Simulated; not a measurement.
# linear Cr chain under tension and compression, part 2 of 3

Aim: how do moment and conductance of the linear Cr chain follow its length?

DFT PBE, plane waves, PAW; relaxation of a chain's period (the session's first sound run).

So far, absolute moment (μB): step 2 (relaxing the period) 5.08.

## Step 3: At a set period, period over the relaxed period 0.88, k-mesh 1×1×33

This step: DFT PBE, plane waves, PAW; channels and complex bands of a perfect chain.

The period is set to 0.88 times the relaxed one: shorter bonds widen the bands.

The cell differs from the one that the last finished run ended in (c 2.777 → 2.444 Å).

input.yaml reads:

```yaml
crystal:
  lattice:
    - [7.5, 0.0, 0.0]
    - [0.0, 7.5, 0.0]
    - [0.0, 0.0, 2.4437072762]
  atoms:
    - { symbol: Cr, position: [0.5, 0.5, 0.0], spin: 4.18 }
magnetization:
  spin_polarized: true
kpoints:
  mp_grid: { grid: [1, 1, 33] }
scf:
  occupations: { method: fermi_dirac, width: 0.05 }
hamiltonian:
  xc: pbe
output:
  transmission:
    e_range: [-2, 2]
    de: 0.035
    kmesh: [1, 1]
    reduced_basis: true
    leads: [[0, 0]]
  stress: true
```

On the command line:

```console
$ dft run input.yaml --threads 4 --pin off --max-ram 8192MiB --backend cpu --events-out ev --progress --plain --runs-dir out
```

Numbers of over 12 decimals in the logs are rounded to 6 here.

Output:

```text
[...]
Crystal: 1 atoms, lattice volume = 137.459 Å³
Basis set: ecut = 420 eV, 2665 PW (Γ)
Bands: 14, of which v1, the nominal top of the filled ones, is band 7 counted from 1 (6 counted from 0)
Symmetry: 16 space group operations
[...]
k-points: 17 of 33
[...]
Starting moments: Σ|m| = 4.18 μB on 1 of 1 site
[...]
SCF iter   9: F=-3374.088767 eV  HF=-3374.088767 eV  |F-HF|=7.37e-11  |Δ(HF+E_count)|=   1.37e-8  Δρ=7.07e-7 (↑7.07e-7 ↓3.31e-7)  dr2=3.02e-10  dr2_m=2.95e-10  M=5.037 μB ∫|m|=5.038 μB  ethr=1.49e-10  ⟨swp⟩=2.4  Hψ=1461  notcnv=0
SCF 1 converged in 9 iterations: F = -3374.088767 eV  dr2 = 3.02e-10
[...]
transmission: 8 of 48 steps passed
transmission: 12 of 48 steps passed
[...]
transmission: 48 of 48 steps passed
SCF converged after 9 iterations
Magnetization: 5.0372 μB (9.5186 up, 4.4814 down)
Absolute magnetization: 5.0376 μB (∫|ρ↑−ρ↓|, with the PAW one-centre terms)
[...]
Per-site moments (μB) at R_I (Å): [(3.843198, 1.008029)]
Free energy (F): -3374.088767 eV
[...]
Internal energy: -3374.081316 eV  (E = F + TS)
E sigma→0 (E₀):  -3374.085041 eV
Entropy (-TS):   -0.007451 eV (-7.451 meV/atom)
Fermi energy:    -1.514589 eV
[...]
--- Stress (GPa, compression-positive) ---
       -0.168620       0.000000       0.000000
        0.000000      -0.168620       0.000000
        0.000000       0.000000       5.018249
  P = ⅓ Tr σ = 1.5603 GPa (15.603 kbar)
--- Band table (eV; the first three rows and the last of 34) ---
  k-point 0 ↑: bands = [... 3 lower, -45.2850, -5.7984, -3.6997, -3.0046, -2.9945, -1.3307, -1.3307, -0.5647, ... 3 higher]
  k-point 1 ↑: bands = [... 3 lower, -45.2914, -5.7623, -3.6848, -2.9983, -2.9883, -1.4193, -1.4193, -0.4727, ... 3 higher]
  k-point 2 ↑: bands = [... 3 lower, -45.3103, -5.6545, -3.6405, -2.9795, -2.9700, -1.6173, -1.6173, -0.2632, ... 3 higher]
  k-point 16 ↓: bands = [... 3 lower, -41.2670, -0.8732, -0.8732, 1.6086, 1.6154, 1.7009, 2.5650, 6.5136, ... 3 higher]
--- Transmission ---
  basis      : 497 plane waves across, 4 finite elements along
  points     : 1, standing for a mesh of 1 x 1
  filling    : by the input's occupations and mesh, since the crystals that have channels conduct as metals do. If one of these is a semiconductor, that mesh has misplaced its level
  energies   : 115 from -2.000000 to 1.990000 eV about the Fermi level, 0.035000 eV apart; the leads are filled to 0.000000 eV, and channels, transmission and decay are at -0.005000 eV
  crystal 0  : Cr1, at the sites [0, 0], period 2.4437 Å: whole cells are its period
    offset         : up to 0.0000 Å between an atom of the period and one for which it stands
    filled         : 8.3 meV over the level at which it is neutral
    channels       : 3.000000e0 up, 1.000000e0 down
    conductance    : 2.7538e14 S/m² at 300 K; may be off by some 0.0 % by where its bands' edges are placed, 0.0 % from the distance to neutral
```

It took 28 s on 4 threads of Arm Neoverse V1, shared host; peak memory 0.59 GiB; 99 s of CPU time.

Reading the cycles: dr2 is the Hartree energy of the density residual (eV), the measure of convergence; HF is the Harris–Foulkes estimate of the energy, which meets the free energy F at convergence.

This step gave:

- energy at zero smearing: -3374.0850 eV
- total moment: 5.037 μB
- absolute moment: 5.038 μB
- channels at the energy nearest the Fermi level, spin up: 3
- channels at the energy nearest the Fermi level, spin down: 1
- conductance of the lead as this run defines it: 1.999 G₀
- band gap: 0 eV

Table of open channels of the lead by energy, zero at the Fermi level:

| energy (eV) | spin up | spin down |
| --- | --- | --- |
| -2.0000 | 4 | 0 |
| -1.7550 | 4 | 1 |
| -1.5100 | 4 | 1 |
| -1.2650 | 6 | 1 |
| -0.9850 | 6 | 1 |
| -0.7400 | 4 | 1 |
| -0.4950 | 4 | 1 |
| -0.2500 | 4 | 1 |
| -0.0050 | 3 | 1 |
| 0.2400 | 1 | 1 |
| 0.4850 | 1 | 1 |
| 0.7650 | 1 | 4 |
| 1.0100 | 3 | 4 |
| 1.2550 | 3 | 4 |
| 1.5000 | 3 | 4 |
| 1.7450 | 3 | 4 |

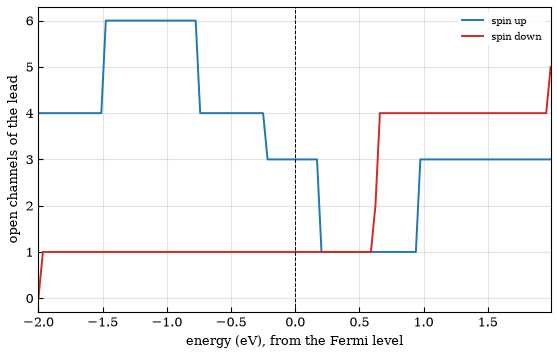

Open channels of the lead, plotted against energy.

Site moment by atom:

| atom | site moment (μB) |
| --- | --- |
| Cr1 | 3.84 |

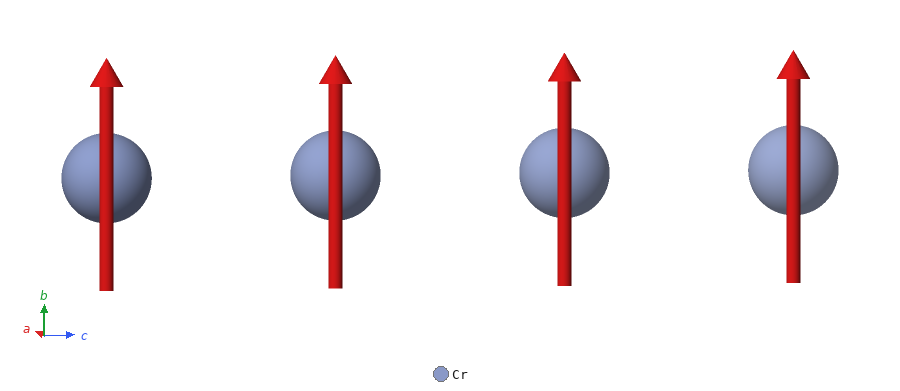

Site moment as arrows, the longest 3.84 μB. Up and down stand for the sign. Arrows give size and sign along the axis of quantisation, drawn up and down the page. 1×1×3 cells are drawn. Some periodic images of atoms are drawn too.

At the computed energy nearest the Fermi level there are 3 spin-up and 1 spin-down channels, and the thermal average gives 2.00 G₀.

## Step 4: At a set period, period over the relaxed period 0.92, k-mesh 1×1×32

The period is set to 0.92 times the relaxed one: shorter bonds widen the bands.

The cell differs from the one that the last finished run ended in (c 2.444 → 2.555 Å).

Changes to input.yaml since step 3:

```diff
@@ -4,3 +4,3 @@
     - [0.0, 7.5, 0.0]
-    - [0.0, 0.0, 2.4437072762]
+    - [0.0, 0.0, 2.5547848797]
   atoms:
@@ -10,3 +10,3 @@
 kpoints:
-  mp_grid: { grid: [1, 1, 33] }
+  mp_grid: { grid: [1, 1, 32] }
 scf:
```

Output:

```text
[...]
Crystal: 1 atoms, lattice volume = 143.707 Å³
Basis set: ecut = 420 eV, 2817 PW (Γ)
Bands: 14, of which v1, the nominal top of the filled ones, is band 7 counted from 1 (6 counted from 0)
Symmetry: 16 space group operations
[...]
k-points: 17 of 32
[...]
Starting moments: Σ|m| = 4.18 μB on 1 of 1 site
[...]
--- Transmission ---
  basis      : 497 plane waves across, 4 finite elements along
  points     : 1, standing for a mesh of 1 x 1
[...]
crystal 0  : Cr1, at the sites [0, 0], period 2.5548 Å: whole cells are its period
[...]
filled         : 4.2 meV under the level at which it is neutral
    channels       : 3.000000e0 up, 1.000000e0 down
[...]
[key lines of the parts left out:]
SCF converged after 9 iterations
Magnetization: 5.0585 μB (9.5292 up, 4.4708 down)
Free energy (F): -3374.239253 eV
Fermi energy:    -1.721000 eV
P = ⅓ Tr σ = 0.7969 GPa (7.969 kbar)
```

Wall time 26 s (4 threads); peak memory 0.52 GiB.

At the computed energy nearest the Fermi level there are 3 spin-up and 1 spin-down channels, and the thermal average gives 2.00 G₀.

## Step 5: At a set period, period over the relaxed period 0.96, k-mesh 1×1×31

The period is set to 0.96 times the relaxed one: shorter bonds widen the bands.

The cell differs from the one that the last finished run ended in (c 2.555 → 2.666 Å).

Changes to input.yaml since step 4:

```diff
@@ -4,3 +4,3 @@
     - [0.0, 7.5, 0.0]
-    - [0.0, 0.0, 2.5547848797]
+    - [0.0, 0.0, 2.6658624832]
   atoms:
@@ -10,3 +10,3 @@
 kpoints:
-  mp_grid: { grid: [1, 1, 32] }
+  mp_grid: { grid: [1, 1, 31] }
 scf:
```

Output:

```text
[...]
Crystal: 1 atoms, lattice volume = 149.955 Å³
Basis set: ecut = 420 eV, 3009 PW (Γ)
Bands: 14, of which v1, the nominal top of the filled ones, is band 7 counted from 1 (6 counted from 0)
Symmetry: 16 space group operations
[...]
k-points: 16 of 31
[...]
Starting moments: Σ|m| = 4.18 μB on 1 of 1 site
[...]
--- Transmission ---
  basis      : 497 plane waves across, 4 finite elements along
  points     : 1, standing for a mesh of 1 x 1
[...]
crystal 0  : Cr1, at the sites [0, 0], period 2.6659 Å: whole cells are its period
[...]
filled         : 18.5 meV under the level at which it is neutral
    channels       : 3.000000e0 up, 1.000000e0 down
[...]
[key lines of the parts left out:]
SCF converged after 9 iterations
Magnetization: 5.0499 μB (9.5250 up, 4.4750 down)
Free energy (F): -3374.311037 eV
Fermi energy:    -1.918312 eV
P = ⅓ Tr σ = 0.2564 GPa (2.564 kbar)
```

It took 20 s on 4 threads; peak memory 0.5 GiB; 73 s of CPU time.

At the computed energy nearest the Fermi level there are 3 spin-up and 1 spin-down channels, and the thermal average gives 1.99 G₀.

## Step 6: The chain at a fixed length, period over the relaxed period 1, k-mesh 1×1×29

The period is set to 1.0 times the relaxed one, as the point of reference.

Changes to input.yaml since step 5:

```diff
@@ -4,3 +4,3 @@
     - [0.0, 7.5, 0.0]
-    - [0.0, 0.0, 2.6658624832]
+    - [0.0, 0.0, 2.7769400866]
   atoms:
@@ -10,3 +10,3 @@
 kpoints:
-  mp_grid: { grid: [1, 1, 31] }
+  mp_grid: { grid: [1, 1, 29] }
 scf:
```

Output:

```text
[...]
Crystal: 1 atoms, lattice volume = 156.203 Å³
Basis set: ecut = 420 eV, 3105 PW (Γ)
Bands: 14, of which v1, the nominal top of the filled ones, is band 7 counted from 1 (6 counted from 0)
Symmetry: 16 space group operations
[...]
k-points: 15 of 29
[...]
Starting moments: Σ|m| = 4.18 μB on 1 of 1 site
[...]
--- Transmission ---
  basis      : 497 plane waves across, 4 finite elements along
  points     : 1, standing for a mesh of 1 x 1
[...]
crystal 0  : Cr1, at the sites [0, 0], period 2.7769 Å: whole cells are its period
[...]
filled         : 2.1 meV over the level at which it is neutral
    channels       : 3.000000e0 up, 1.000000e0 down
[...]
[key lines of the parts left out:]
SCF converged after 8 iterations
Magnetization: 5.0923 μB (9.5461 up, 4.4539 down)
Free energy (F): -3374.334595 eV
Fermi energy:    -2.012180 eV
P = ⅓ Tr σ = -0.1104 GPa (-1.104 kbar)
```

Wall time 19 s (4 threads); peak memory 0.48 GiB; 70 s of CPU time.

At the computed energy nearest the Fermi level there are 3 spin-up and 1 spin-down channels, and the thermal average gives 1.95 G₀.

Between step 3 and this run (period over the relaxed period 1 and k-mesh 1×1×29) the value for the conductance of the lead as this run defines it moves from 2.00 G₀ to 1.95 G₀ (-2 %).

## Step 7: The chain at a fixed length, period over the relaxed period 1.04, k-mesh 1×1×28

The period is set to 1.04 times the relaxed one: longer bonds narrow the bands.

The cell differs from the one that the last finished run ended in (c 2.777 → 2.888 Å).

Changes to input.yaml since step 6:

```diff
@@ -4,3 +4,3 @@
     - [0.0, 7.5, 0.0]
-    - [0.0, 0.0, 2.7769400866]
+    - [0.0, 0.0, 2.8880176901]
   atoms:
@@ -10,3 +10,3 @@
 kpoints:
-  mp_grid: { grid: [1, 1, 29] }
+  mp_grid: { grid: [1, 1, 28] }
 scf:
```

Output:

```text
[...]
Crystal: 1 atoms, lattice volume = 162.451 Å³
Basis set: ecut = 420 eV, 3185 PW (Γ)
Bands: 14, of which v1, the nominal top of the filled ones, is band 7 counted from 1 (6 counted from 0)
Symmetry: 16 space group operations
[...]
k-points: 15 of 28
[...]
Starting moments: Σ|m| = 4.18 μB on 1 of 1 site
[...]
--- Transmission ---
  basis      : 497 plane waves across, 4 finite elements along
  points     : 1, standing for a mesh of 1 x 1
[...]
crystal 0  : Cr1, at the sites [0, 0], period 2.8880 Å: whole cells are its period
[...]
filled         : 9.2 meV under the level at which it is neutral
    channels       : 3.000000e0 up, 1.000000e0 down
[...]
[key lines of the parts left out:]
SCF converged after 9 iterations
Magnetization: 5.1012 μB (9.5506 up, 4.4494 down)
Free energy (F): -3374.319006 eV
Fermi energy:    -2.168023 eV
P = ⅓ Tr σ = -0.3604 GPa (-3.604 kbar)
```

Run time: 14 s. Hardware: 4 threads; peak memory 0.43 GiB.

At the computed energy nearest the Fermi level there are 3 spin-up and 1 spin-down channels, and the thermal average gives 1.92 G₀. The change of length costs 0.018 eV a cell and leaves an absolute moment of 5.10 μB a cell.

For the conductance of the lead as this run defines it, step 3 gave 2.00 G₀; this run, with period over the relaxed period 1.04 and k-mesh 1×1×28, gives 1.92 G₀ (-4 %).

## Step 8: The chain at a fixed length, period over the relaxed period 1.08, k-mesh 1×1×27

The period is set to 1.08 times the relaxed one: longer bonds narrow the bands.

The cell differs from the one that the last finished run ended in (c 2.888 → 2.999 Å).

Changes to input.yaml since step 7:

```diff
@@ -4,3 +4,3 @@
     - [0.0, 7.5, 0.0]
-    - [0.0, 0.0, 2.8880176901]
+    - [0.0, 0.0, 2.9990952936]
   atoms:
@@ -10,3 +10,3 @@
 kpoints:
-  mp_grid: { grid: [1, 1, 28] }
+  mp_grid: { grid: [1, 1, 27] }
 scf:
```

Output:

```text
[...]
Crystal: 1 atoms, lattice volume = 168.699 Å³
Basis set: ecut = 420 eV, 3291 PW (Γ)
Bands: 14, of which v1, the nominal top of the filled ones, is band 7 counted from 1 (6 counted from 0)
Symmetry: 16 space group operations
[...]
k-points: 14 of 27
[...]
Starting moments: Σ|m| = 4.18 μB on 1 of 1 site
[...]
--- Transmission ---
  basis      : 497 plane waves across, 4 finite elements along
  points     : 1, standing for a mesh of 1 x 1
[...]
crystal 0  : Cr1, at the sites [0, 0], period 2.9991 Å: whole cells are its period
[...]
filled         : 13.0 meV over the level at which it is neutral
    channels       : 3.000000e0 up, 1.000000e0 down
[...]
[key lines of the parts left out:]
SCF converged after 9 iterations
Magnetization: 5.1322 μB (9.5661 up, 4.4339 down)
Free energy (F): -3374.281940 eV
Fermi energy:    -2.214773 eV
P = ⅓ Tr σ = -0.5135 GPa (-5.135 kbar)
```

The job ended after 13 s (4 threads; peak memory 0.43 GiB; 47 s of CPU time).

At the computed energy nearest the Fermi level there are 3 spin-up and 1 spin-down channels, and the thermal average gives 1.74 G₀. The change of length costs 0.055 eV a cell and leaves an absolute moment of 5.13 μB a cell.

For the conductance of the lead as this run defines it, step 3 gave 2.00 G₀; this run, with period over the relaxed period 1.08 and k-mesh 1×1×27, gives 1.74 G₀ (-13 %).

## Step 9: The chain at a fixed length, period over the relaxed period 1.13, k-mesh 1×1×26

The period is set to 1.13 times the relaxed one: longer bonds narrow the bands.

The cell differs from the one that the last finished run ended in (c 2.999 → 3.138 Å).

Changes to input.yaml since step 8:

```diff
@@ -4,3 +4,3 @@
     - [0.0, 7.5, 0.0]
-    - [0.0, 0.0, 2.9990952936]
+    - [0.0, 0.0, 3.1379422979]
   atoms:
@@ -10,3 +10,3 @@
 kpoints:
-  mp_grid: { grid: [1, 1, 27] }
+  mp_grid: { grid: [1, 1, 26] }
 scf:
```

Output:

```text
[...]
Crystal: 1 atoms, lattice volume = 176.509 Å³
Basis set: ecut = 420 eV, 3483 PW (Γ)
Bands: 14, of which v1, the nominal top of the filled ones, is band 7 counted from 1 (6 counted from 0)
Symmetry: 16 space group operations
[...]
k-points: 14 of 26
[...]
Starting moments: Σ|m| = 4.18 μB on 1 of 1 site
[...]
--- Transmission ---
  basis      : 497 plane waves across, 4 finite elements along
  points     : 1, standing for a mesh of 1 x 1
[...]
crystal 0  : Cr1, at the sites [0, 0], period 3.1379 Å: whole cells are its period
[...]
filled         : 10.6 meV over the level at which it is neutral
    channels       : 3.000000e0 up, 1.000000e0 down
[...]
[key lines of the parts left out:]
SCF converged after 9 iterations
Magnetization: 5.1770 μB (9.5885 up, 4.4115 down)
Free energy (F): -3374.218385 eV
Fermi energy:    -2.333606 eV
P = ⅓ Tr σ = -0.6291 GPa (-6.291 kbar)
```

Wall time 14 s (4 threads); peak memory 0.43 GiB.

At the computed energy nearest the Fermi level there are 3 spin-up and 1 spin-down channels, and the thermal average gives 1.57 G₀. The change of length costs 0.119 eV a cell and leaves an absolute moment of 5.18 μB a cell.

Between step 3 and this run (period over the relaxed period 1.13 and k-mesh 1×1×26) the value for the conductance of the lead as this run defines it moves from 2.00 G₀ to 1.57 G₀ (-22 %).

## Step 10: At a set period, period over the relaxed period 1.2, k-mesh 1×1×25

The period is set to 1.2 times the relaxed one: longer bonds narrow the bands.

The cell differs from the one that the last finished run ended in (c 3.138 → 3.332 Å).

Changes to input.yaml since step 9:

```diff
@@ -4,3 +4,3 @@
     - [0.0, 7.5, 0.0]
-    - [0.0, 0.0, 3.1379422979]
+    - [0.0, 0.0, 3.332328104]
   atoms:
@@ -10,3 +10,3 @@
 kpoints:
-  mp_grid: { grid: [1, 1, 26] }
+  mp_grid: { grid: [1, 1, 25] }
 scf:
```

Output:

```text
[...]
Crystal: 1 atoms, lattice volume = 187.443 Å³
Basis set: ecut = 420 eV, 3691 PW (Γ)
Bands: 14, of which v1, the nominal top of the filled ones, is band 7 counted from 1 (6 counted from 0)
Symmetry: 16 space group operations
[...]
k-points: 13 of 25
[...]
Starting moments: Σ|m| = 4.18 μB on 1 of 1 site
[...]
--- Transmission ---
  basis      : 497 plane waves across, 5 finite elements along
  points     : 1, standing for a mesh of 1 x 1
[...]
crystal 0  : Cr1, at the sites [0, 0], period 3.3323 Å: whole cells are its period
[...]
filled         : 21.0 meV over the level at which it is neutral
    channels       : 1.000000e0 up, 1.000000e0 down
[...]
[key lines of the parts left out:]
SCF converged after 8 iterations
Magnetization: 5.2852 μB (9.6426 up, 4.3574 down)
Free energy (F): -3374.109217 eV
Fermi energy:    -2.414753 eV
P = ⅓ Tr σ = -0.6671 GPa (-6.671 kbar)
```

It took 18 s on 4 threads; peak memory 0.44 GiB; 61 s of CPU time.

At the computed energy nearest the Fermi level there are 1 spin-up and 1 spin-down channels, and the thermal average gives 1.23 G₀. The change of length costs 0.229 eV a cell and leaves an absolute moment of 5.29 μB a cell.

For the conductance of the lead as this run defines it, step 3 gave 2.00 G₀; this run, with period over the relaxed period 1.2 and k-mesh 1×1×25, gives 1.23 G₀ (-38 %).

## Step 11: At a set period, period over the relaxed period 1.3, k-mesh 1×1×23

The period is set to 1.3 times the relaxed one: longer bonds narrow the bands.

The cell differs from the one that the last finished run ended in (c 3.332 → 3.610 Å).

Changes to input.yaml since step 10:

```diff
@@ -4,3 +4,3 @@
     - [0.0, 7.5, 0.0]
-    - [0.0, 0.0, 3.332328104]
+    - [0.0, 0.0, 3.6100221126]
   atoms:
@@ -10,3 +10,3 @@
 kpoints:
-  mp_grid: { grid: [1, 1, 25] }
+  mp_grid: { grid: [1, 1, 23] }
 scf:
```

Output:

```text
[...]
Crystal: 1 atoms, lattice volume = 203.064 Å³
Basis set: ecut = 420 eV, 3941 PW (Γ)
Bands: 14, of which v1, the nominal top of the filled ones, is band 7 counted from 1 (6 counted from 0)
Symmetry: 16 space group operations
[...]
k-points: 12 of 23
[...]
Starting moments: Σ|m| = 4.18 μB on 1 of 1 site
[...]
--- Transmission ---
  basis      : 497 plane waves across, 5 finite elements along
  points     : 1, standing for a mesh of 1 x 1
[...]
crystal 0  : Cr1, at the sites [0, 0], period 3.6100 Å: whole cells are its period
[...]
filled         : 43.8 meV over the level at which it is neutral
    channels       : 1.000000e0 up, 1.000000e0 down
[...]
[key lines of the parts left out:]
SCF converged after 9 iterations
Magnetization: 5.4108 μB (9.7054 up, 4.2946 down)
Free energy (F): -3373.955933 eV
Fermi energy:    -2.438436 eV
P = ⅓ Tr σ = -0.6204 GPa (-6.204 kbar)
```

Wall time 17 s (4 threads); peak memory 0.44 GiB.

The open channels of the lead by energy, zero at the Fermi level:

| energy (eV) | spin up | spin down |
| --- | --- | --- |
| -2.000 | 0 | 0 |
| -1.510 | 1 | 0 |
| -0.985 | 1 | 0 |
| -0.495 | 4 | 0 |
| -0.005 | 1 | 1 |
| 0.485 | 1 | 1 |
| 1.010 | 1 | 1 |
| 1.500 | 1 | 1 |

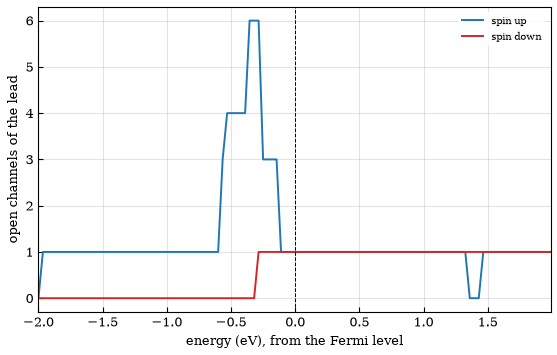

Open channels of the lead against energy.

At the computed energy nearest the Fermi level there are 1 spin-up and 1 spin-down channels, and the thermal average gives 1.01 G₀. The change of length costs 0.380 eV a cell and leaves an absolute moment of 5.41 μB a cell.

[end of part 2 of 3]

[Logs are printed without paths, hosts, clocks, repeated set-up lines and the standing remarks that a program may print on its own settings, such as how far it seeks lower states.]

[Hosts, paths, dates, database ids (printed as entryN), source tags and the programs' standing remarks are cut or masked in the printed files.]
